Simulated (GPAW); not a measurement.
## 1 ML Cr on Ir(001), 3 substrate layers: exchange couplings by hand from total energies

Aim: get Heisenberg couplings of 1 ML Cr on Ir(001), 3 substrate layers from the energies of collinear orders, with pencil and paper, and test them on an order left out of the fit.

Method: PBE; plane waves with GPAW's PAW setups, scalar-relativistic, in GPAW 26.7.0.

## 1. Starting point

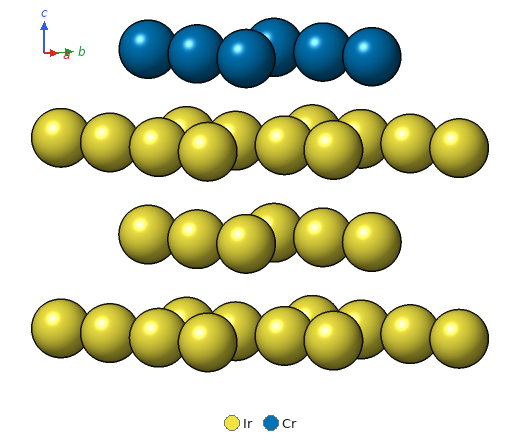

The starting structure, seen from the side, with the c axis up (iridium yellow, chromium blue). 3×2×1 cells are drawn. Some periodic images of atoms are drawn too.

The cell holds 4 atoms: 3 Ir and 1 Cr. Cell: a = 2.709 Å, b = 2.709 Å, c = 19.640 Å, α = 90.0°, β = 90.0°, γ = 90.0°. pseudomorphic film on the substrate's lattice, hard-sphere layer spacings, unrelaxed, 14 A of vacuum. Vacuum lies along c.

## 2. The parallel order

All energies count from this run.

The input, order1.py:

```python
import json
import numpy as np
from ase import Atoms
from ase.parallel import paropen, parprint
from gpaw import GPAW

atoms = Atoms(['Ir', 'Ir', 'Ir', 'Cr'],
    cell=[[2.709068, 0.0, 0.0],
         [0.0, 2.709068, 0.0],
         [0.0, 0.0, 19.639858]],
    scaled_positions=[[0.0, 0.0, 0.356418],
         [0.5, 0.5, 0.453954],
         [0.0, 0.0, 0.551491],
         [0.5, 0.5, 0.643582]],
    pbc=True,
    magmoms=[0.0, 0.0, 0.0, 2.5])
atoms.calc = GPAW(mode={'name': 'pw', 'ecut': 500},
    xc='PBE',
    kpts={'size': (12, 12, 1), 'gamma': True},
    occupations={'name': 'fermi-dirac', 'width': 0.05},
    convergence={'density': 1e-05, 'energy': 1e-05},
    maxiter=250,
    symmetry={'tolerance': 1e-4},
    txt='order1.txt')
e = atoms.get_potential_energy(force_consistent=True)
res = {'free_energy': e, 'energy_sigma0': atoms.get_potential_energy(), 'fermi_energy': atoms.calc.get_fermi_level()}
res['moments'] = atoms.get_magnetic_moments().tolist()
res['total'] = atoms.get_magnetic_moment()
parprint('site moments (muB):', np.round(res['moments'], 3))
parprint(f"total moment: {res['total']:.3f} muB")
parprint(f'free energy: {e:.6f} eV')
atoms.calc.write('order1.gpw')
with paropen('results.json', 'w') as f:
    json.dump(res, f)
```

Run with:

```sh
$ OMP_NUM_THREADS=1 mpirun -n 4 gpaw python order1.py > order1.log
```

Numbers of over 12 decimals in the logs are rounded to 6 here.

Output:

```text
site moments (muB): [ 0.03  -0.107 -0.146  3.045]
total moment: 3.486 muB
free energy: -34.816003 eV

--- order1.txt ---
Input parameters:
  mode=PW(ecut=500),
  convergence={'density': 1e-05, 'energy': 1e-05},
  kpts=MonkhorstPack(size=(12, 12, 1), gamma=True),
  maxiter=250,
  occupations=Occupations(name='fermi-dirac', width=0.05),
  symmetry=Symmetry(tolerance=0.0001),
  xc=XC(name='PBE')

[...]
|         22 |         0.816 |     1.000 |         1.693 |     1.000 |
[...]
|         31 |         3.553 |     0.000 |         5.160 |     0.000 |
|         32 |         3.553 |     0.000 |         5.160 |     0.000 |
|         33 |         3.930 |     0.000 |         5.474 |     0.000 |
|        ... |               |           |               |           |
|         36 |         8.746 |     0.000 |         8.991 |     0.000 |

No gap
No difference between direct/indirect transitions

[key lines of the parts left out:]
Free energy:     -34.816003
Converged in 36 steps
dipole moment: (-19.641193, -19.641193, 0.129475)  # |e|*Ang
Fermi level: 2.437
```

The job ended after 1.7 min (4 MPI ranks of Arm Neoverse V1, shared host; peak memory 0.96 GiB).

Spin moment in the augmentation sphere by atom:

| atom | spin moment in the augmentation sphere (μB) |
| --- | --- |
| Ir1 | 0.03 |
| Ir2 | -0.11 |
| Ir3 | -0.15 |
| Cr4 | 3.04 |

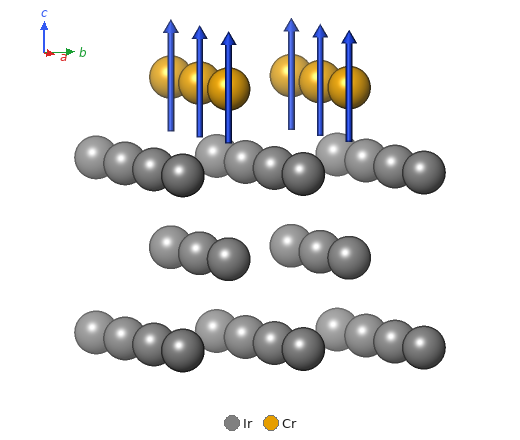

Spin moment in the augmentation sphere as arrows, the longest 3.04 μB. Up and down stand for the sign. Arrows give size and sign along the axis of quantisation, drawn up and down the page. 3×2×1 cells are drawn. Some periodic images of atoms are drawn too.

This step gave:

```
magnetization : 3.486 μB
final state   : ferromagnetic
```

After 36 cycles the largest moment stands at 3.04 μB.

## 3. The orders used for the fit

The other orders were run with the same settings, on meshes that hold the same points. Free energies (smearing 0.05 eV, its entropy term included) are divided by the number of Cr atoms; q is in fractions of the reciprocal vectors of the first run's cell.

| order | atoms | mesh | free energy (eV) | eV per Cr | largest moment (μB) |
| --- | --- | --- | --- | --- | --- |
| F + | 4 | 12×12×1 | -34.8160 | -34.8160 | 3.04 |
| AF q=(1/2,1/2,0) +- | 8 | 6×12×1 | -70.1749 | -35.0875 | 2.77 |

## 4. Counting neighbours

With E = −Σ J e_i·e_j over ordered pairs of unit vectors, turning a neighbour from parallel to opposed costs 2J a Cr atom. So an order lies 2 Σ n J over the parallel one, n being the opposed neighbours in each shell.

| shell | distance (Å) | neighbours | opposed in AF q=(1/2,1/2,0) +- | opposed in AF q=(0,1/2,0) +- |
| --- | --- | --- | --- | --- |
| J1 | 2.71 | 4 | 4 | 2 |
| J2 | 3.83 | 4 | 0 | 4 |

Only J1 is kept.

## 5. Solving

```
2 × 4 × J1 = -271.46 meV    (AF q=(1/2,1/2,0) +-)
J1 = -33.93 meV
```

## 6. The test

The couplings now give the orders that were left out:

```
2 × 2 × (-33.93) = -135.72 meV    (AF q=(0,1/2,0) +-)
```

The runs themselves:

| order | atoms | mesh | free energy (eV) | eV per Cr | largest moment (μB) | over the parallel order (meV) | foretold (meV) |
| --- | --- | --- | --- | --- | --- | --- | --- |
| AF q=(0,1/2,0) +- | 8 | 12×6×1 | -70.0476 | -35.0238 | 2.85 | -207.79 | -135.72 |

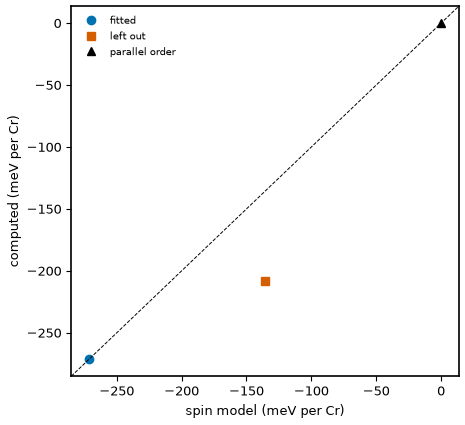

Computed energies of the orders against the model; the dashed line marks agreement.

## 7. One more shell

The miss asks for the next shell, which takes one more order into the fit and leaves none for a test.

```
2 × 4 × J1 = -271.46 meV    (AF q=(1/2,1/2,0) +-)
2 × 2 × J1 + 2 × 4 × J2 = -207.79 meV    (AF q=(0,1/2,0) +-)
J1 = -33.93 meV
J2 = -9.01 meV
```

## 8. Outcome

```
J1 (Cr–Cr at 2.71 Å)                : -33.9 meV
largest miss on the orders left out : 72 meV
J1 with 2 shells                    : -33.9 meV
J2 with 2 shells                    : -9.01 meV
```

In words: The model misses the order left out by 72 meV, 27 % of the span of the orders, so it holds only roughly. With the next shell added the couplings are J1 = -33.93 and J2 = -9.01 meV, untested. The first dropped shell that the test feels is J2 at 3.83 Å. The site moments spread by 8.9 % over the orders, so moments are not rigid and part of the miss lies outside a spin model. In a metal couplings reach far, and the mesh was not tested. The couplings are effective ones: further shells with opposed neighbours are folded into them or show in the miss. No mean-field temperature is given: it needs a model that holds, an unfrustrated order and couplings in all three dimensions.

[Logs and program files are shortened in this print: banners, set-up blocks, solver, clock and traceback lines can be left out without a mark of their own.]

[Logs are printed without paths, hosts, clocks, repeated set-up lines and the standing remarks that a program may print on its own settings, such as how far it seeks lower states.]

[Hosts, paths, dates, database ids (printed as entryN), source tags and the programs' standing remarks are cut or masked in the printed files.]

[Where a cell is said to come from a database of computed structures, the database is the Materials Project.]
